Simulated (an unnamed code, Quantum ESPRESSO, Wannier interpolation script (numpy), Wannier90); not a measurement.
# Berry curvature and Hall response of free-standing triangular Cr monolayer, spacing 2.867 A, part 3 of 3

How large a transverse current does the Berry curvature of free-standing triangular Cr monolayer, spacing 2.867 A drive, and how does it follow the filling?

Quantum ESPRESSO and Wannier90; PBEsol, plane waves, spinors with spin–orbit coupling; Wannier interpolation.

So far. Step 2 (SCF on spinors): The run ends ferromagnetic, in the typed pattern.

## (9) Berry-phase sums

Level of this step: Wannier interpolation of PBEsol plane-wave DFT on spinors with spin-orbit coupling, PseudoDojo norm-conserving fully relativistic potentials; rigid bands, intrinsic parts; majority spin along the axis (Wannier interpolation script (numpy)).

The Berry curvature peaks sharply where spin–orbit coupling splits states near the Fermi energy, so the sum is repeated on finer meshes, and a temperature smooths the occupation step.

A script takes Wannier90's subspace and gauge as they are, with no iterations of its own, and reads the exact spin matrices. Pairs of states closer than 0.02 eV are damped in the spin and orbital sums (the key broadening serves the optics alone). Meshes are rounded to multiples of the Wannier mesh, and the results are averaged over the point group, which imposes its zeros and equalities. The key l_leaves_out drops the listed p shells from the orbital operator. The cell holds 14.0 Å along the normal, vacuum included. Logs give S/cm of that cell; tables and results give the sheet's conductance, and components with a current or field along the normal have no meaning. The axis is that of the majority spin, which the programs print as a positive magnetization.

Input file berry.in:

```
seed = w
model = wannier90
reduce_mesh = true
fermi_energy = -1.27791
temperature = 200
threads = 2
electrons = 6
moments = -0.000 0.000 3.849
meshes = 66 66 1  138 138 1  210 210 1
outer_window = -6.72 26.54
frozen_window = -6.72 1.72
l_leaves_out = 2  # p shells of the metals
broadening = 0.2
plane = -0.5 -0.5 -0.0  1 0 0  0 1 0
plane_points = 61
node_window = 0.2
node_mesh = 14
```

Command:

```bash
> python berry.py berry.in
```

The program printed:

```text
Wannier interpolation of Berry-phase quantities

 bands 81, functions 18, k-points 36 (6 6 1), neighbours 8
 states in the outer window: 57 to 80; frozen: 9 to 12
 subspace: Omega_I = 16.9612 A^2 [...]; least singular value of the projections 2.11e-01; [...]; share on the trial orbitals 0.9756
 total spread 28.9129 A^2
   n      centre (A)                     spread (A^2)
   1    0.0000    0.0000    7.0000     2.3069
   2    0.0000    0.0000    7.0000     2.3936
   3    0.0000    0.0000    7.0000     3.2755
   4    0.0000    0.0000    7.0000     2.7150
   5    0.0000    0.0000    7.0000     2.5030
   6    0.0000    0.0000    7.0000     2.6363
[...]
sums are averaged over 24 operations of the point group (12 with time reversal)
 Fermi level of the model for 6 electrons at 200 K: -1.3054 eV (-28 meV from the typed one)
 model ready after 1 s

 anomalous Hall conductivity at the Fermi level (S/cm)
   mesh            T = 0: yz          zx          xy    |  T: yz          zx          xy       seconds   points summed
   66   66    1          0.0         0.0       -80.8  |         0.0         0.0       -87.2       1.1      4356
  138  138    1          0.0         0.0       -83.5  |         0.0         0.0       -89.1       0.5      2016
  210  210    1          0.0         0.0       -80.4  |         0.0         0.0       -87.1       1.1      4320
 mesh 66 66 1: spin Hall z:xy x:yz y:zx      41.5       0.8       0.6; orbital     499.6     -85.3     122.1; Nernst   0.000   0.000  -0.432
 mesh 138 138 1: spin Hall z:xy x:yz y:zx      41.6       0.8       0.6; orbital     497.8     -85.4     121.4; Nernst   0.000   0.000  -0.524
 mesh 210 210 1: spin Hall z:xy x:yz y:zx      41.0       0.8       0.6; orbital     498.4     -85.4     121.4; Nernst   0.000   0.000  -0.463
 largest part removed by the averaging on the shifted mesh 66 66 1 (noise of model and mesh): ahc 0, shc 0, ohc 4

 at the Fermi level, T = 200 K: states below 6.000, density of states 0.914 /eV a cell
 anomalous Nernst conductivity yz zx xy (A/(m K)):     0.000     0.000    -0.463
 plasma energies xx yy zz (eV):    2.884    2.884    0.000
 spin moment of the model (muB):    0.000    0.000    4.554
 orbital moment about the atoms (muB):   0.0000   0.0000  -0.0198
 spin Hall conductivity ((hbar/e) S/cm); rows current, columns field
   x         0.0        0.0        0.0
             0.0        0.0        0.8
             0.0       -0.6        0.0
   y         0.0        0.0       -0.8
             0.0        0.0        0.0
             0.6        0.0        0.0
   z         0.0       41.0        0.0
           -41.0        0.0        0.0
             0.0        0.0        0.0
 orbital (atom-centred) Hall conductivity ((hbar/e) S/cm); rows current, columns field
   x         0.0        0.0        0.0
             0.0        0.0      -85.4
             0.0     -121.4        0.0
   y         0.0        0.0       85.4
             0.0        0.0        0.0
           121.4        0.0        0.0
   z         0.0      498.4        0.0
          -498.4        0.0        0.0
             0.0        0.0        0.0
[...]
curvature map on 61 x 61 points: largest |Omega| x y z (A^2)        0.0        0.0       86.5

 touching points of neighbouring bands within 0.2 eV: 2 found (0 s; the search isn't exhaustive)
    k (fractional)              lower band  E-EF (eV)  Chern number
   0.0803   0.4614   0.0000        5      -0.121 line or unresolved
   0.4613   0.0803   0.0000        5      -0.121 line or unresolved

 done after 4 s
```

It took 4.8 s on 2 threads of Arm Neoverse V2, shared host; peak memory 0.2 GiB; 7.6 s of CPU time.

Counting electrons on the dense mesh moves the Fermi energy by -28 meV from the typed one; the mesh and smearing of the self-consistent run and the miss of the model all enter. All sums of the script use the moved value.

The model follows the run's bands within 1.5 eV of the Fermi energy to 18 meV r.m.s. and 118 meV at worst, inside the 50 and 400 meV that were set as limits.

On the meshes from coarse to fine the Hall conductance at 200 K reads -0.315, -0.322 and -0.315 e²/h. The last step changes it by about 2 %, so at the Fermi energy the sum has settled for this model.

On the meshes from coarse to fine the spin Hall component z:xy at 200 K reads 0.150, 0.150 and 0.148 (hbar/e) e²/h. The last step changes it by about 1 %, so at the Fermi energy the sum has settled for this model.

T = 200 K, mesh [210, 210, 1]. The anomalous Hall conductivity, xy by shift of the Fermi energy, zero at the neutral filling:

| shift of the Fermi energy (eV) | anomalous Hall conductivity, xy (e²/h) |
| --- | --- |
| -1.4 | 1.08 |
| -1.2 | 0.954 |
| -1.0 | 0.176 |
| -0.8 | 0.051 |
| -0.6 | -0.1000 |
| -0.4 | -0.167 |
| -0.2 | -0.228 |
| 0.0 | -0.315 |
| 0.2 | -0.202 |
| 0.4 | -0.877 |
| 0.6 | -0.287 |
| 0.8 | -0.24 |
| 1.0 | 0.126 |
| 1.2 | -0.0260 |
| 1.4 | -0.137 |

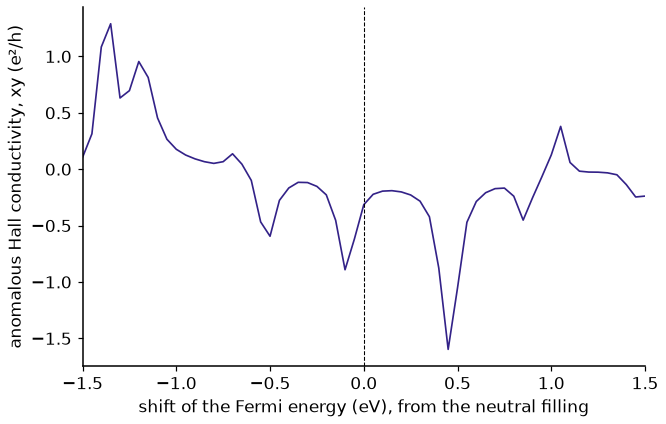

Anomalous Hall conductivity, xy, plotted against shift of the Fermi energy.

T = 200 K, mesh [210, 210, 1]. The anomalous Nernst conductivity, xy by shift of the Fermi energy, zero at the neutral filling:

| shift of the Fermi energy (eV) | anomalous Nernst conductivity, xy (nA/K) |
| --- | --- |
| -1.4 | -3.51 |
| -1.2 | -0.270 |
| -1.0 | 0.255 |
| -0.8 | 0.017 |
| -0.6 | 0.784 |
| -0.4 | -0.286 |
| -0.2 | 0.489 |
| 0.0 | -0.648 |
| 0.2 | 0.07 |
| 0.4 | 2.65 |
| 0.6 | -0.459 |
| 0.8 | 0.564 |
| 1.0 | -1.10 |
| 1.2 | 0.0140 |
| 1.4 | 0.487 |

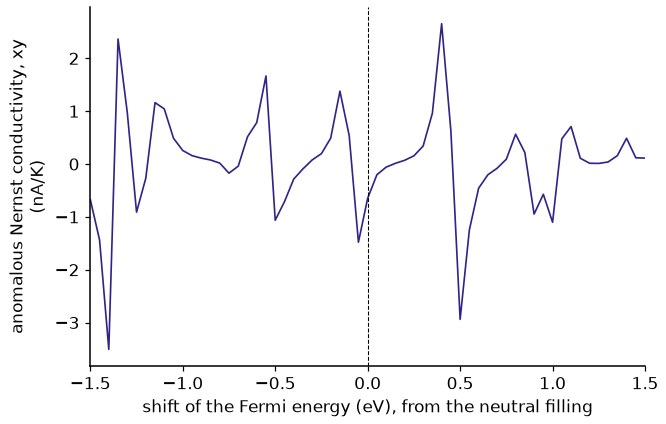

Anomalous Nernst conductivity, xy, plotted against shift of the Fermi energy.

Bands and moments of 0 K. Anomalous Nernst conductivity, xy against T:

| T (K) | anomalous Nernst conductivity, xy (nA/K) |
| --- | --- |
| 50 | -0.078 |
| 100 | -0.224 |
| 150 | -0.423 |
| 200 | -0.648 |
| 300 | -0.98 |
| 400 | -1.08 |
| 500 | -1.03 |

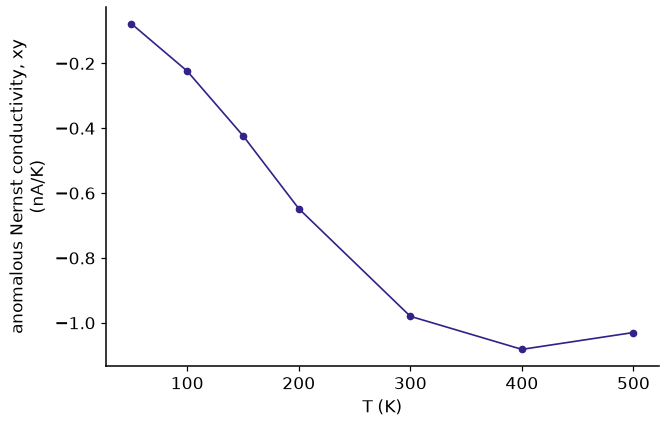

Anomalous Nernst conductivity, xy, plotted against T.

T = 200 K, mesh [210, 210, 1]. Spin Hall conductivity, z:xy against shift of the Fermi energy, zero at the neutral filling:

| shift of the Fermi energy (eV) | spin Hall conductivity, z:xy ((hbar/e) e²/h) |
| --- | --- |
| -1.4 | -0.372 |
| -1.2 | -0.463 |
| -1.0 | -0.087 |
| -0.8 | -0.026 |
| -0.6 | 0.0250 |
| -0.4 | -0.005 |
| -0.2 | 0.107 |
| 0.0 | 0.148 |
| 0.2 | 0.096 |
| 0.4 | 0.383 |
| 0.6 | 0.123 |
| 0.8 | -0.035 |
| 1.0 | 0.057 |
| 1.2 | 0.007 |
| 1.4 | 0.0610 |

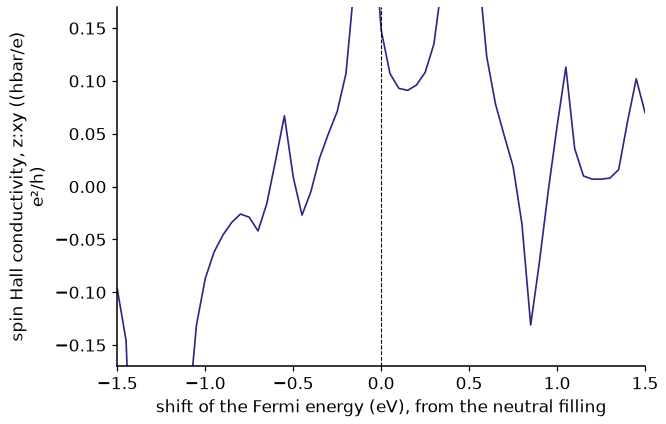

Spin Hall conductivity, z:xy against shift of the Fermi energy. Below 1 eV the curve runs off the scale.

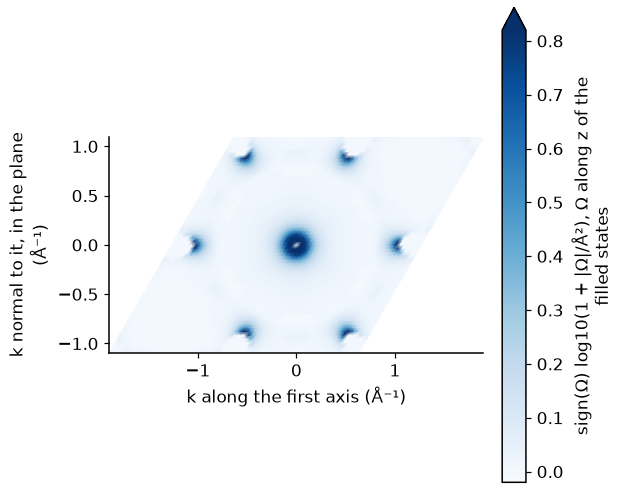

Sign(Ω) log10(1 + |Ω|/Å²), Ω along z of the filled states over k along [1.0, 0.0, 0.0] and k along [0.0, 1.0, 0.0].

## (10) Spin Hall conductivity by postw90

postw90 gives one component by its own formula, as a check of size and sign.

Input file w.win:

```
(the same file with)
berry = true
berry_task = shc
shc_method = qiao
berry_kmesh = 66 66 1
shc_alpha = 1
shc_beta = 2
shc_gamma = 3
kubo_adpt_smr = false
kubo_smr_fixed_en_width = 0.02
fermi_energy_min = -2.2779
fermi_energy_max = -0.2779
fermi_energy_step = 0.1
```

Command:

```bash
> OMP_NUM_THREADS=1 mpirun -n 2 postw90.x w > shc.out
```

The program printed:

```text
[excerpt: banners, tables of k-points and intermediate centres left out]
                                    SYSTEM
                                    ------
                              Lattice Vectors (Ang)
                    a_1     2.867000   0.000000   0.000000
                    a_2    -1.433500   2.482895   0.000000
                    a_3     0.000000   0.000000  14.000000
                   Unit Cell Volume:      99.65844  (Ang^3)
                        Reciprocal-Space Vectors (Ang^-1)
                    b_1     2.191554   1.265294  -0.000000
                    b_2     0.000000   2.530588   0.000000
                    b_3     0.000000  -0.000000   0.448799
 *----------------------------------------------------------------------------*
 |   Site       Fractional Coordinate          Cartesian Coordinate (Ang)     |
 +----------------------------------------------------------------------------+
 | cr   1   0.00000   0.00000   0.50000   |    0.00000   0.00000   7.00000    |
 *----------------------------------------------------------------------------*
 *-------------------------------- POSTW90 -----------------------------------*
 |  Number of Wannier Functions               :                18             |
 |  Number of electrons per state             :                 1             |
 |  Scissor shift applied to conduction bands :             0.000             |
 |  Number of valence bands                   :       not defined             |
 |  Fermi energy     :      21 steps from   -2.278 to   -0.278 eV             |
 |  Output verbosity (1=low, 5=high)          :                 1             |
 |  Timing Level (1=low, 5=high)              :                 1             |
 |  Optimisation (0=memory, 3=speed)          :                 3             |
[... cut ...]
 | Completeness relation is fully satisfied [Eq. (B1), PRB 56, 12847 (1997)]  |
 +----------------------------------------------------------------------------+
 |                  b_k Vectors (Ang^-1) and Weights (Ang^2)                  |
 |                  ----------------------------------------                  |
 |            No.         b_k(x)      b_k(y)      b_k(z)        w_b           |
 |            ---        --------------------------------     --------        |
 +----------------------------------------------------------------------------+
 |                           b_k Directions (Ang^-1)                          |
 |                           -----------------------                          |
 |            No.           x           y           z                         |
 |            ---        --------------------------------                     |
 +----------------------------------------------------------------------------+
 Reading restart information from file w.chk :
 written on   at 22:24:24 ... done
 Reading overlaps from w.mmn in get_AA_R
 Computed and read Wannier centres different. This can happen for guiding_centres=T
 Reading spin matrices from w.spn in get_SS_R : Created
 Reading spin matrices from w.spn in get_SHC_R : Created
 Reading overlaps from w.mmn in get_SHC_R
 Properties calculated in module  b e r r y
   * Spin Hall Conductivity
     Qiao's SHC (Phys.Rev.B 98.214402)
     Fermi energy scan
 Calculation started
 Interpolation grid: 66 66 1
 Using fixed smearing
       fixed smearing width    0.020 eV
 Output data files related to Spin Hall conductivity:
   * w-shc-fermiscan.dat
 All done: postw90 exiting
```

T = 0 K, mesh [66, 66, 1]. Spin Hall conductivity, z:xy against shift of the Fermi energy, zero at the Fermi energy typed for the model:

| shift of the Fermi energy (eV) | spin Hall conductivity, z:xy ((hbar/e) e²/h) |
| --- | --- |
| -1.000 | -0.068 |
| -0.900 | -0.034 |
| -0.800 | -0.018 |
| -0.700 | -0.026 |
| -0.600 | 0.054 |
| -0.500 | -0.09 |
| -0.400 | 0.014 |
| -0.300 | 0.068 |
| -0.200 | 0.137 |
| -0.100 | 1.18 |
| 0.000 | 0.083 |
| 0.100 | 0.085 |
| 0.200 | 0.078 |
| 0.300 | 0.137 |
| 0.400 | 0.089 |
| 0.500 | 0.213 |
| 0.600 | 0.074 |
| 0.700 | 0.049 |
| 0.800 | -0.01 |
| 0.900 | -0.023 |
| 1.000 | 0.052 |

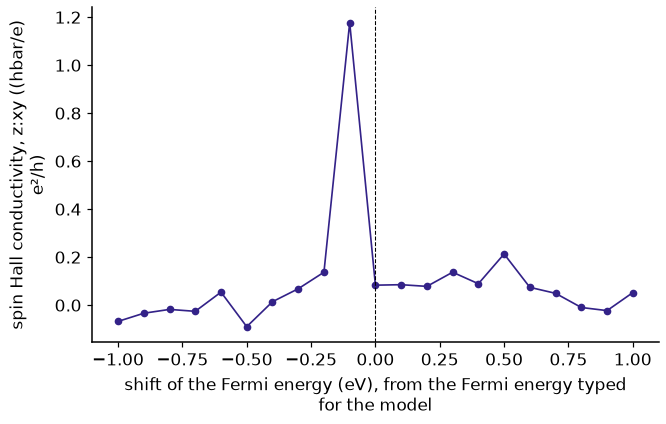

Spin Hall conductivity, z:xy, plotted against shift of the Fermi energy.

The scan is centred on the Fermi energy typed for the model. At zero temperature and on this coarse mesh it is a rough check: at zero shift it gives 0.083 against 0.148 from the script's dense sum, whose Fermi energy is moved by -28 meV.

## (11) A check by hand

The log gives -87.1 S/cm for a cell 14.00 Å high. A sheet's conductance is that value times the height: -87.1 S/cm × 14.00×10⁻⁸ cm = -1.220×10⁻⁵ S. One quantum is e²/h = 3.874×10⁻⁵ S, so the sheet carries -0.315 e²/h, whatever the vacuum.

## (12) Summary of results

```
state                                                     : ferromagnetic
anomalous Hall conductivity at 200 K, σ_xy                : -0.315 e²/h
anomalous Nernst conductivity at 200 K, α_xy              : -0.648 nA/K
spin Hall conductivity z:xy (spin:current,field) at 200 K : 0.148 (hbar/e) e²/h
Wannier functions                                         : 18, miss along the path 18 meV r.m.s. near the Fermi energy
```

At 200 K the intrinsic Hall conductivity of the sheet is -0.315 e²/h. The spin Hall conductivity z:xy is 0.148 (hbar/e) e²/h. A shift of the Fermi energy by ±0.1 eV moves the largest component between -0.892 and -0.195 e²/h, so doping, disorder or another functional can change it much. The curvature on the map reaches about 87 Å². In the results only the spin Hall component with the spin along the moments is given; where spin–orbit splittings are small, it also hangs on the damping of close pairs (0.02 eV here). Only the intrinsic part is computed; wherever there are carriers, scattering adds side-jump and skew parts of either sign. The typed magnetic state was kept; it was not shown to be the lowest, and a real sample may order otherwise. The atoms were not relaxed.

[Logs and program files are shortened in this print: banners, set-up blocks, solver, clock and traceback lines can be left out without a mark of their own.]

[Logs are printed without paths, hosts, clocks, repeated set-up lines and the standing remarks that a program may print on its own settings, such as how far it seeks lower states.]

[Hosts, paths, dates, database ids (printed as entryN), source tags and the programs' standing remarks are cut or masked in the printed files.]

[Where a cell is said to come from a database of computed structures, the database is the Materials Project.]

[Lattice constants of own cells that a recipe calls measured were typed without a cited source.]

[This study's Quantum ESPRESSO runs used version 7.5.]
